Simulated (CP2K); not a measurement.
**CH3Al (SMILES C[Al]): revPBE-D3(BJ)/TZV2P-MOLOPT-PBE-GTH (core potential)**

Aim: the vertical ionisation energy of CH3Al at revPBE-D3(BJ)/TZV2P-MOLOPT-PBE-GTH (core potential), from 2 runs. 

The results are computed with CP2K 2026.2.

3 further runs of the same task are left out: 2 that didn't finish, 1 set aside as unsound or not needed.

### Step 1. The system as given

CH3Al has 5 atoms, charge 0, and is taken as a singlet. As SMILES, `C[Al]`. The shape is that of a PBE0-D4/def2-TZVP optimisation.

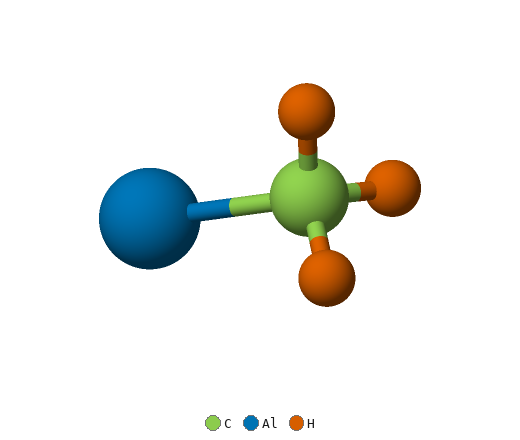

The structure, seen from a chosen angle (carbon green, aluminium blue, hydrogen orange).

### Step 2. A single-point energy at revPBE-D3(BJ)/TZV2P-MOLOPT-PBE-GTH (core potential)

The input, molecule.inp:

```
&GLOBAL
 PROJECT_NAME molecule
 RUN_TYPE ENERGY
 PRINT_LEVEL MEDIUM
&END GLOBAL

&FORCE_EVAL
 METHOD Quickstep
 &DFT
  BASIS_SET_FILE_NAME BASIS_MOLOPT_UZH
  POTENTIAL_FILE_NAME POTENTIAL_UZH
  CHARGE 0
  MULTIPLICITY 1
  &QS
   METHOD GPW
   EPS_DEFAULT 1.0E-10
  &END QS
  # plane-wave cutoff in Ry
  &MGRID
   CUTOFF 400
   REL_CUTOFF 50
   NGRIDS 4
  &END MGRID
  # no periodic images
  &POISSON
   PERIODIC NONE
   POISSON_SOLVER MULTIPOLE
  &END POISSON
  # SCF settings
  &SCF
   SCF_GUESS ATOMIC
   EPS_SCF 1.0E-06
   MAX_SCF 50
   &OT ON
    MINIMIZER CG
    PRECONDITIONER FULL_ALL
   &END OT
   &OUTER_SCF
    EPS_SCF 1.0E-06
    MAX_SCF 8
   &END OUTER_SCF
  &END SCF
  &XC
   &XC_FUNCTIONAL
    &PBE
     PARAMETRIZATION REVPBE
    &END PBE
   &END XC_FUNCTIONAL
   &VDW_POTENTIAL
    POTENTIAL_TYPE PAIR_POTENTIAL
    &PAIR_POTENTIAL
     TYPE DFTD3(BJ)
     PARAMETER_FILE_NAME dftd3.dat
     REFERENCE_FUNCTIONAL revPBE
     R_CUTOFF 15
    &END PAIR_POTENTIAL
   &END VDW_POTENTIAL
  &END XC
  &PRINT
   &MOMENTS
    PERIODIC F
    REFERENCE COM
    MAX_MOMENT 1
   &END MOMENTS
   &MO_CUBES
    NLUMO 3
    NHOMO -1
    WRITE_CUBE F
   &END MO_CUBES
   &HIRSHFELD OFF
   &END HIRSHFELD
  &END PRINT
 &END DFT
 # structure
 &SUBSYS
  &CELL
   ABC [angstrom] 9.6 8.8 8.8
   PERIODIC NONE
  &END CELL
  &COORD
   C     -0.131220    -0.057510     0.054000
   Al     1.572690     0.689240    -0.647230
   H     -0.230740    -1.127460    -0.171770
   H     -0.205100     0.049890     1.144270
   H     -1.005630     0.445840    -0.379270
  &END COORD
  &TOPOLOGY
   &CENTER_COORDINATES
   &END CENTER_COORDINATES
  &END TOPOLOGY
  &KIND C
   BASIS_SET TZV2P-MOLOPT-PBE-GTH-q4
   POTENTIAL GTH-PBE-q4
  &END KIND
  &KIND Al
   BASIS_SET TZV2P-MOLOPT-PBE-GTH-q3
   POTENTIAL GTH-PBE-q3
  &END KIND
  &KIND H
   BASIS_SET TZV2P-MOLOPT-PBE-GTH-q1
   POTENTIAL GTH-PBE-q1
  &END KIND
 &END SUBSYS
&END FORCE_EVAL
```

Command:

```console
$ OMP_NUM_THREADS=1 cp2k.psmp -i molecule.inp > molecule.out 2>&1
```

Output:

```text
CP2K| version string:                                       CP2K version 2026.2
[...]
 GLOBAL| Method name                                                        CP2K
[...]
 GLOBAL| Run type                                                         ENERGY
[...]
 DFT| Spin restricted Kohn-Sham (RKS) calculation                            RKS
 DFT| Multiplicity                                                             1
[...]
 DFT| Charge                                                                   0
[...]
 FUNCTIONAL| PBE:
[...]
 QS| Method:                                                                 GPW
[...]
 QS| Density cutoff [a.u.]:                                                200.0
[...]
 QS| Relative density cutoff [a.u.]:                                        25.0
[...]
                             - Atoms:                                          5
[...]
                             - Spherical basis functions:                    100
[...]
 Number of electrons:                                                         10
[...]
     1 OT CG       0.15E+00    3.6     0.15374907        -8.6811699447 -8.68E+00
[...]
    18 OT CG       0.11E+00    3.2     0.00000038        -9.4920126963 -3.13E-11
  *** SCF run converged in    18 steps ***
[...]
  Overlap energy of the core charge distribution:               0.00000077671235
  Self energy of the core charge distribution:                -23.19240005468532
  Core Hamiltonian energy:                                      6.75961271830618
  Hartree energy:                                              10.47888148865971
  Exchange-correlation energy:                                 -3.53103904378034
  Dispersion energy:                                           -0.00706858150965
  Total energy:                                                -9.49201269629706
[...]
                     Mulliken Population Analysis
 #  Atom  Element  Kind  Atomic population                           Net charge
       1     C        1          4.165986                             -0.165986
       2     Al       2          2.815030                              0.184970
       3     H        3          1.006659                             -0.006659
       4     H        3          1.006360                             -0.006360
       5     H        3          1.005964                             -0.005964
 # Total charge                             10.000000                  0.000000
[...]
  Dipole moment [Debye]
    X= -0.7182760E+00 Y= -0.3263339E+00 Z=  0.3070338E+00  Total=      0.8465719
[...]
 WARNING : did not converge in ot_eigensolver
 number of iterations          299  exceeded maximum
 current gradient / target gradient   1.6675412354352686E-004  /    1.0000000000000001E-005
[...]
 HOMO - LUMO gap [eV] :    2.584528
 ENERGY| Total FORCE_EVAL ( QS ) energy [hartree]             -9.492012696297060
[...]
```

It took 1.9 min on 1 thread of Intel Xeon at 2.70GHz, shared host; peak memory 0.68 GiB.

### Step 3. The doublet cation, same level

The input, molecule.inp:

```
&GLOBAL
  PROJECT molecule
  RUN_TYPE ENERGY
  PRINT_LEVEL MEDIUM
&END GLOBAL
&FORCE_EVAL
  METHOD Quickstep
  &DFT
    BASIS_SET_FILE_NAME BASIS_MOLOPT_UZH
    POTENTIAL_FILE_NAME POTENTIAL_UZH
    CHARGE 1
    MULTIPLICITY 2
    SPIN_POLARIZED T
    ! Quickstep
    &QS
      METHOD GPW
      EPS_DEFAULT 1.0E-10
    &END QS
    &MGRID
      CUTOFF 400
      REL_CUTOFF 50
      NGRIDS 4
    &END MGRID
    ! no periodic images
    &POISSON
      PERIODIC NONE
      POISSON_SOLVER MULTIPOLE
    &END POISSON
    &SCF
      SCF_GUESS ATOMIC
      EPS_SCF 1.0E-05
      MAX_SCF 40
      &OT
        MINIMIZER DIIS
        PRECONDITIONER FULL_ALL
      &END OT
      &OUTER_SCF
        EPS_SCF 1.0E-05
        MAX_SCF 2
      &END OUTER_SCF
    &END SCF
    ! exchange and correlation
    &XC
      &XC_FUNCTIONAL
        &PBE
          PARAMETRIZATION REVPBE
        &END PBE
      &END XC_FUNCTIONAL
      &VDW_POTENTIAL
        POTENTIAL_TYPE PAIR_POTENTIAL
        &PAIR_POTENTIAL
          TYPE DFTD3(BJ)
          PARAMETER_FILE_NAME dftd3.dat
          REFERENCE_FUNCTIONAL revPBE
          R_CUTOFF 15
        &END PAIR_POTENTIAL
      &END VDW_POTENTIAL
    &END XC
    ! extra output
    &PRINT
      &MOMENTS
        PERIODIC F
        REFERENCE COM
        MAX_MOMENT 1
      &END MOMENTS
      &MO_CUBES
        NLUMO 2
        NHOMO -1
        WRITE_CUBE F
      &END MO_CUBES
      &HIRSHFELD OFF
      &END HIRSHFELD
    &END PRINT
  &END DFT
  &SUBSYS
    &CELL
      ABC 9.6 8.8 8.8
      PERIODIC NONE
    &END CELL
    &COORD
      C     -0.131220    -0.057510     0.054000
      Al     1.572690     0.689240    -0.647230
      H     -0.230740    -1.127460    -0.171770
      H     -0.205100     0.049890     1.144270
      H     -1.005630     0.445840    -0.379270
    &END COORD
    &TOPOLOGY
      &CENTER_COORDINATES
      &END CENTER_COORDINATES
    &END TOPOLOGY
    &KIND C
      BASIS_SET TZV2P-MOLOPT-PBE-GTH-q4
      POTENTIAL GTH-PBE-q4
    &END KIND
    &KIND Al
      BASIS_SET TZV2P-MOLOPT-PBE-GTH-q3
      POTENTIAL GTH-PBE-q3
    &END KIND
    &KIND H
      BASIS_SET TZV2P-MOLOPT-PBE-GTH-q1
      POTENTIAL GTH-PBE-q1
    &END KIND
  &END SUBSYS
&END FORCE_EVAL
```

Command:

```console
$ OMP_NUM_THREADS=1 cp2k.psmp molecule.inp > molecule.out
```

Output:

```text
CP2K| version string:                                       CP2K version 2026.2
[...]
 GLOBAL| Method name                                                        CP2K
[...]
 GLOBAL| Run type                                                         ENERGY
[...]
 DFT| Spin unrestricted (spin-polarized) Kohn-Sham calculation               UKS
 DFT| Multiplicity                                                             2
[...]
 DFT| Charge                                                                   1
[...]
 FUNCTIONAL| PBE:
[...]
 QS| Method:                                                                 GPW
[...]
 QS| Density cutoff [a.u.]:                                                200.0
[...]
 QS| Relative density cutoff [a.u.]:                                        25.0
[...]
                             - Atoms:                                          5
[...]
                             - Spherical basis functions:                    100
[...]
 Number of electrons:                                                          5
[...]
     1 OT DIIS     0.15E+00    2.6     0.08359277        -8.4234671788 -8.42E+00
[...]
    15 OT DIIS     0.15E+00    3.8     0.00000565        -9.2135138661 -2.43E-08
  *** SCF run converged in    15 steps ***
[...]
  Overlap energy of the core charge distribution:               0.00000077671235
  Self energy of the core charge distribution:                -23.19240005468532
  Core Hamiltonian energy:                                      6.51774513994431
  Hartree energy:                                              10.76022150942791
  Exchange-correlation energy:                                 -3.29201265601819
  Dispersion energy:                                           -0.00706858150965
  Total energy:                                                -9.21351386612860
[...]
                     Mulliken Population Analysis
 #  Atom  Element  Kind  Atomic population (alpha,beta) Net charge  Spin moment
       1     C        1         2.197497     1.858317    -0.055814     0.339180
       2     Al       2         1.397537     0.714389     0.888074     0.683148
       3     H        3         0.468431     0.475851     0.055718    -0.007420
       4     H        3         0.468293     0.475709     0.055998    -0.007416
       5     H        3         0.468241     0.475734     0.056025    -0.007492
 # Total charge and spin        5.000000     4.000000     1.000000     1.000000
[...]
  Dipole moment [Debye]
    X=  0.1221385E+01 Y=  0.5316955E+00 Z= -0.4998315E+00  Total=      1.4227837
[...]
 HOMO - LUMO gap [eV] :    4.314282
 ENERGY| Total FORCE_EVAL ( QS ) energy [hartree]             -9.213513866128595
[...]
```

Run time: 51 s. Hardware: 1 thread of Intel Xeon at 2.70GHz, shared host; peak memory 0.83 GiB.

### Step 4. Results

Level: revPBE-D3(BJ)/TZV2P-MOLOPT-PBE-GTH (core potential).

| quantity | value |
| --- | --- |
| singlet CH3Al: total energy | -9.49201 Eh |
| singlet CH3Al: dipole moment | 0.85 D |
| singlet CH3Al: HOMO energy | -4.54 eV |
| singlet CH3Al: LUMO energy | -1.96 eV |
| singlet CH3Al: HOMO–LUMO gap | 2.58 eV |
| singlet CH3Al: dispersion energy | -18.56 kJ/mol |
| doublet cation: total energy | -9.21351 Eh |
| doublet cation: HOMO energy (highest over α and β) | -12.17 eV |
| doublet cation: LUMO energy (lowest over α and β) | -10.42 eV |
| doublet cation: dispersion energy | -18.56 kJ/mol |
| doublet cation: ⟨S²⟩ | 0.757 |
| vertical ionisation energy (to the doublet cation) | 7.578 eV |

**Reading.** Removing an electron at fixed nuclei costs 7.58 eV (175 kcal/mol). The negative HOMO energy of the first species, 4.54 eV, lies 3.03 eV below that difference.
